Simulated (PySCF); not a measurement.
**C2H4ClI (SMILES CC(Cl)I) at 3 levels**

Wanted: a comparison of 3 runs (MP2/STO-3G, MP2/3-21G, MP2/6-311G**) of C2H4ClI. The job is set up through a Python script.

The calculation is run with PySCF 2.14.0.

### Step 1. The system as given

C2H4ClI: 8 atoms, total charge 0, spin state singlet. As SMILES, `CC(Cl)I`. The coordinates come from a PBE0-D4/def2-TZVP relaxation.

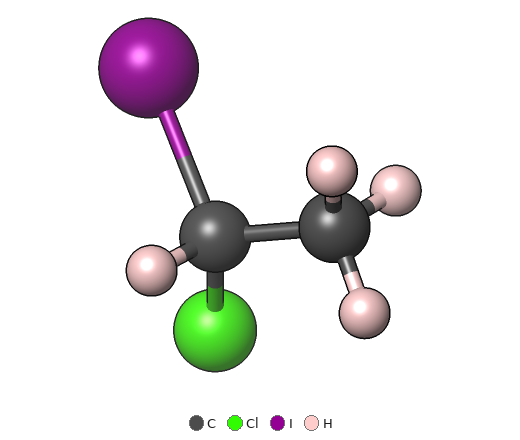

The structure, seen from a chosen angle (carbon dark grey, chlorine green, iodine purple, hydrogen pink).

### Step 2. A single-point energy at MP2/STO-3G (run 1)

Contents of job.py:

```python
# CC(Cl)I
from pyscf import gto, mp

mol = gto.Mole()
mol.atom = '''
C    0.281600   0.790600   0.070000
C   -0.169500  -0.643400   0.104100
Cl   1.170400  -1.746600  -0.234600
I   -1.801800  -0.967700  -1.266300
H    0.661200   1.056700  -0.916600
H   -0.552000   1.450500   0.316500
H    1.079500   0.936400   0.802900
H   -0.577100  -0.933600   1.068100
'''
mol.max_memory = 1860
mol.verbose = 4
mol.basis = 'sto-3g'
mol.build()

mf = mol.RHF()
mf.conv_tol = 1e-10
mf.kernel()
if not mf.converged:
    mf = mf.newton().run(mf.mo_coeff, mf.mo_occ)

pt = mp.MP2(mf, frozen=25).run()
e_tot = pt.e_tot
print('Final energy', e_tot)
```

On the command line:

```console
OMP_NUM_THREADS=1 python job.py
```

The log of the run:

```text
PySCF version 2.14.0

[INPUT] num. atoms = 8
[INPUT] num. electrons = 86
[INPUT] charge = 0
[INPUT] spin (= nelec alpha-beta = 2S) = 0
[INPUT] symmetry False subgroup None
[INPUT] Mole.unit = angstrom
[INPUT] Symbol           X                Y                Z      unit          X                Y                Z       unit  Magmom
[INPUT]  1 C      0.281600000000   0.790600000000   0.070000000000 AA    0.532146876678   1.494017474081   0.132280828720 Bohr   0.0
[INPUT]  2 C     -0.169500000000  -0.643400000000   0.104100000000 AA   -0.320308578114  -1.215849788545   0.196720489567 Bohr   0.0
[INPUT]  3 Cl     1.170400000000  -1.746600000000  -0.234600000000 AA    2.211735456191  -3.300595649165  -0.443329748823 Bohr   0.0
[INPUT]  4 I     -1.801800000000  -0.967700000000  -1.266300000000 AA   -3.404908531241  -1.828687970742  -2.392960191537 Bohr   0.0
[INPUT]  5 H      0.661200000000   1.056700000000  -0.916600000000 AA    1.249486913562   1.996873595828  -1.732122965776 Bohr   0.0
[INPUT]  6 H     -0.552000000000   1.450500000000   0.316500000000 AA   -1.043128820760   2.741047743682   0.598098318425 Bohr   0.0
[INPUT]  7 H      1.079500000000   0.936400000000   0.802900000000 AA    2.039959351468   1.769539543043   1.517261105413 Bohr   0.0
[INPUT]  8 H     -0.577100000000  -0.933600000000   1.068100000000 AA   -1.090560946486  -1.764248309894   2.018416473648 Bohr   0.0

nuclear repulsion = 410.551845136467
number of shells = 26
number of NR pGTOs = 150
number of NR cGTOs = 50
basis = sto-3g
ecp = {}

******** <class 'pyscf.scf.hf.RHF'> ********
method = RHF
initial guess = minao
damping factor = 0
level_shift factor = 0
DIIS = <class 'pyscf.scf.diis.CDIIS'>
diis_start_cycle = 1
diis_space = 8
diis_damp = 0
SCF conv_tol = 1e-10
SCF conv_tol_grad = None
SCF max_cycles = 50
direct_scf = True
direct_scf_tol = 1e-13
Set gradient conv threshold to 1e-05
Initial guess from minao.
init E= -7360.32777374161
  HOMO = -0.498158495491865  LUMO = -0.104302178868514  gap/eV = 10.71738
cycle= 1 E= -7382.26536824012  delta_E= -21.9  |g|= 0.488  |ddm|= 3.38
  HOMO = -0.233656615257829  LUMO = 0.163969004303665  gap/eV = 10.81994
cycle= 2 E= -7382.38693648037  delta_E= -0.122  |g|= 0.253  |ddm|= 1.37
  HOMO = -0.263129595577204  LUMO = 0.257209579032453  gap/eV = 14.15915
cycle= 3 E= -7382.40756617472  delta_E= -0.0206  |g|= 0.0434  |ddm|= 0.352
  HOMO = -0.288282649962893  LUMO = 0.254861519871745  gap/eV = 14.77971
cycle= 4 E= -7382.40912751668  delta_E= -0.00156  |g|= 0.00614  |ddm|= 0.151
  HOMO = -0.288441195104078  LUMO = 0.251473443019302  gap/eV = 14.69183
cycle= 5 E= -7382.40915415344  delta_E= -2.66e-05  |g|= 0.00163  |ddm|= 0.0176
  HOMO = -0.288758451547101  LUMO = 0.25145103122946  gap/eV = 14.69985
cycle= 6 E= -7382.4091560544  delta_E= -1.9e-06  |g|= 0.000323  |ddm|= 0.0048
  HOMO = -0.288872692146709  LUMO = 0.251546297193637  gap/eV = 14.70555
cycle= 7 E= -7382.409156145  delta_E= -9.06e-08  |g|= 5.16e-05  |ddm|= 0.00123
  HOMO = -0.28886791874656  LUMO = 0.251514201456404  gap/eV = 14.70455
cycle= 8 E= -7382.40915614778  delta_E= -2.77e-09  |g|= 1.04e-05  |ddm|= 0.00022
  HOMO = -0.288868127062906  LUMO = 0.251518820050996  gap/eV = 14.70468
cycle= 9 E= -7382.40915614789  delta_E= -1.15e-10  |g|= 1.39e-06  |ddm|= 5.07e-05
  HOMO = -0.288867846759017  LUMO = 0.251518603462073  gap/eV = 14.70466
cycle= 10 E= -7382.4091561479  delta_E= -5.46e-12  |g|= 2.18e-07  |ddm|= 5.95e-06
  HOMO = -0.288867861346383  LUMO = 0.251518610865976  gap/eV = 14.70466
Extra cycle  E= -7382.40915614788  delta_E= 1.27e-11  |g|= 8.58e-08  |ddm|= 6.57e-07
converged SCF energy = -7382.40915614788

******** <class 'pyscf.mp.mp2.RMP2'> ********
nocc = 18, nmo = 25
frozen orbitals 25
E(RMP2) = -7382.53535134051  E_corr = -0.126195192623608
E(SCS-RMP2) = -7382.54732767789  E_corr = -0.13817153000513
E_corr(same-spin) = -0.0153031167036918
E_corr(oppo-spin) = -0.110892075919916
Final energy -7382.535351340506
```

It took 0.98 s on 1 thread of Arm Neoverse V2, shared host; peak memory 0.12 GiB.

### Step 3. A single-point energy at MP2/3-21G (run 2)

Contents of run.py:

```python
# CC(Cl)I
from pyscf import gto, scf, mp

system = gto.Mole()
system.atom = '''
C      0.532147     1.494017     0.132281
C     -0.320309    -1.215850     0.196720
Cl     2.211735    -3.300596    -0.443330
I     -3.404909    -1.828688    -2.392960
H      1.249487     1.996874    -1.732123
H     -1.043129     2.741048     0.598098
H      2.039959     1.769540     1.517261
H     -1.090561    -1.764248     2.018416
'''
system.verbose = 4
system.basis = '3-21g'
system.unit = 'bohr'
system.max_memory = 1860
system.build()

hf = scf.RHF(system)
hf.conv_tol = 1e-10
hf.kernel()
if not hf.converged:
    hf = hf.newton().run(hf.mo_coeff, hf.mo_occ)

pt = mp.MP2(hf, frozen=25).run()
e_final = pt.e_tot
print('Final energy', e_final)
```

On the command line:

```console
OMP_NUM_THREADS=1 python run.py
```

The log of the run:

```text
PySCF version 2.14.0

[INPUT] num. atoms = 8
[INPUT] num. electrons = 86
[INPUT] charge = 0
[INPUT] spin (= nelec alpha-beta = 2S) = 0
[INPUT] symmetry False subgroup None
[INPUT] Mole.unit = bohr
[INPUT] Symbol           X                Y                Z      unit          X                Y                Z       unit  Magmom
[INPUT]  1 C      0.281600065259   0.790599749127   0.070000090638 AA    0.532147000000   1.494017000000   0.132281000000 Bohr   0.0
[INPUT]  2 C     -0.169500223253  -0.643400111897   0.104099740932 AA   -0.320309000000  -1.215850000000   0.196720000000 Bohr   0.0
[INPUT]  3 Cl     1.170399758594  -1.746600185654  -0.234600132917 AA    2.211735000000  -3.300596000000  -0.443330000000 Bohr   0.0
[INPUT]  4 I     -1.801800248056  -0.967700015483  -1.266299898643 AA   -3.404909000000  -1.828688000000  -2.392960000000 Bohr   0.0
[INPUT]  5 H      0.661200045741   1.056700213879  -0.916600018110 AA    1.249487000000   1.996874000000  -1.732123000000 Bohr   0.0
[INPUT]  6 H     -0.552000094850   1.450500135638   0.316499831497 AA   -1.043129000000   2.741048000000   0.598098000000 Bohr   0.0
[INPUT]  7 H      1.079499814011   0.936400241811   0.802899944218 AA    2.039959000000   1.769540000000   1.517261000000 Bohr   0.0
[INPUT]  8 H     -0.577100028318  -0.933599836011   1.068099749356 AA   -1.090561000000  -1.764248000000   2.018416000000 Bohr   0.0

nuclear repulsion = 410.551852740215
number of shells = 38
number of NR pGTOs = 150
number of NR cGTOs = 70
basis = 3-21g
ecp = {}

******** <class 'pyscf.scf.hf.RHF'> ********
method = RHF
initial guess = minao
damping factor = 0
level_shift factor = 0
DIIS = <class 'pyscf.scf.diis.CDIIS'>
diis_start_cycle = 1
diis_space = 8
diis_damp = 0
SCF conv_tol = 1e-10
SCF conv_tol_grad = None
SCF max_cycles = 50
direct_scf = True
direct_scf_tol = 1e-13
Set gradient conv threshold to 1e-05
[... 1 set-up line as earlier in the session ...]
init E= -7404.62135479624
  HOMO = -0.342947809184965  LUMO = -0.00796819099770474  gap/eV = 9.11526
cycle= 1 E= -7422.11327762613  delta_E= -17.5  |g|= 0.542  |ddm|= 2.73
  HOMO = -0.343473598355281  LUMO = 0.0252367988072826  gap/eV = 10.03312
cycle= 2 E= -7422.18794433221  delta_E= -0.0747  |g|= 0.377  |ddm|= 1.32
  HOMO = -0.359391680942216  LUMO = 0.0841673572365389  gap/eV = 12.06986
cycle= 3 E= -7422.22262445325  delta_E= -0.0347  |g|= 0.0365  |ddm|= 0.426
  HOMO = -0.367467398999244  LUMO = 0.0877613026333357  gap/eV = 12.38740
cycle= 4 E= -7422.22351786172  delta_E= -0.000893  |g|= 0.00889  |ddm|= 0.134
  HOMO = -0.365997874564736  LUMO = 0.0893775221182755  gap/eV = 12.39140
cycle= 5 E= -7422.22358050646  delta_E= -6.26e-05  |g|= 0.00248  |ddm|= 0.0349
  HOMO = -0.366769635776386  LUMO = 0.088947184074164  gap/eV = 12.40069
cycle= 6 E= -7422.22358552971  delta_E= -5.02e-06  |g|= 0.000744  |ddm|= 0.00973
  HOMO = -0.366875524731624  LUMO = 0.0889485237655676  gap/eV = 12.40360
cycle= 7 E= -7422.22358592655  delta_E= -3.97e-07  |g|= 0.00019  |ddm|= 0.00249
  HOMO = -0.366873248679988  LUMO = 0.088969999659716  gap/eV = 12.40413
cycle= 8 E= -7422.22358595453  delta_E= -2.8e-08  |g|= 3.79e-05  |ddm|= 0.000712
  HOMO = -0.366885760855918  LUMO = 0.0889544427264233  gap/eV = 12.40404
cycle= 9 E= -7422.22358595566  delta_E= -1.12e-09  |g|= 1.04e-05  |ddm|= 0.000137
  HOMO = -0.36688649230878  LUMO = 0.0889535746147736  gap/eV = 12.40404
cycle= 10 E= -7422.22358595573  delta_E= -7.91e-11  |g|= 3.69e-06  |ddm|= 3.51e-05
  HOMO = -0.366886613425784  LUMO = 0.0889536917034119  gap/eV = 12.40405
Extra cycle  E= -7422.22358595578  delta_E= -4.64e-11  |g|= 1.54e-06  |ddm|= 9.9e-06
converged SCF energy = -7422.22358595578

******** <class 'pyscf.mp.mp2.RMP2'> ********
nocc = 18, nmo = 45
frozen orbitals 25
E(RMP2) = -7422.48460574752  E_corr = -0.261019791740013
E(SCS-RMP2) = -7422.48691984154  E_corr = -0.263333885756475
E_corr(same-spin) = -0.0575652280748544
E_corr(oppo-spin) = -0.203454563665159
Final energy -7422.4846057475215
```

Run time: 1.2 s. Hardware: 1 thread of Arm Neoverse V2, shared host; peak memory 0.14 GiB.

### Step 4. A single-point energy at MP2/6-311G(d,p) (run 3)

Contents of calc.py:

```python
# CC(Cl)I
from pyscf import gto, mp

system = gto.Mole()
system.atom = [
    ('C', (0.281600, 0.790600, 0.070000)),
    ('C', (-0.169500, -0.643400, 0.104100)),
    ('Cl', (1.170400, -1.746600, -0.234600)),
    ('I', (-1.801800, -0.967700, -1.266300)),
    ('H', (0.661200, 1.056700, -0.916600)),
    ('H', (-0.552000, 1.450500, 0.316500)),
    ('H', (1.079500, 0.936400, 0.802900)),
    ('H', (-0.577100, -0.933600, 1.068100)),
]
system.verbose = 3
system.max_memory = 1860
system.spin = 0
system.basis = '6-311g**'
system.build()

mf = system.RHF()
mf.conv_tol = 1e-10
mf.kernel()
if not mf.converged:
    mf = mf.newton().run(mf.mo_coeff, mf.mo_occ)

pt = mp.MP2(mf, frozen=25).run()
e_final = pt.e_tot
print('E = %.10f Eh' % e_final)
```

On the command line:

```console
OMP_NUM_THREADS=1 python calc.py
```

The log of the run:

```text
converged SCF energy = -7454.39776956843
E(RMP2) = -7455.05004069916  E_corr = -0.652271130731179
E(SCS-RMP2) = -7455.02580457209  E_corr = -0.628035003653031
E = -7455.0500406992 Eh
```

Wall time 8.1 s (1 thread of Arm Neoverse V2, shared host); peak memory 0.75 GiB.

### Step 5. Overview of the runs

```
run         level   energy (Eh)  dipole moment (D) of the reference  HOMO energy (eV)  LUMO energy (eV)  wall time
  1    MP2/STO-3G  -7382.535351                                2.31             -7.86              6.84     0.98 s
  2     MP2/3-21G  -7422.484606                                2.35             -9.98              2.42      1.2 s
  3  MP2/6-311G**  -7455.050041                                2.20            -10.13              2.08      8.1 s
```

### Step 6. What came out

```
                                           quantity           value
                                run 3: total energy  -7455.05004 Eh
        run 3: dipole moment (Hartree–Fock density)          2.20 D
         run 3: HOMO energy (Hartree–Fock orbitals)       -10.13 eV
         run 3: LUMO energy (Hartree–Fock orbitals)         2.08 eV
       run 3: HOMO–LUMO gap (Hartree–Fock orbitals)        12.21 eV
run 3: correlation energy (25 core orbitals frozen)      -652.3 mEh
```

**Reading.** In run 1 the basis is minimal, so the values are rough. In runs 1, 2, 3 relativity is left out where basis or elements ask for it. All runs together took 10 s, the longest 8.1 s.
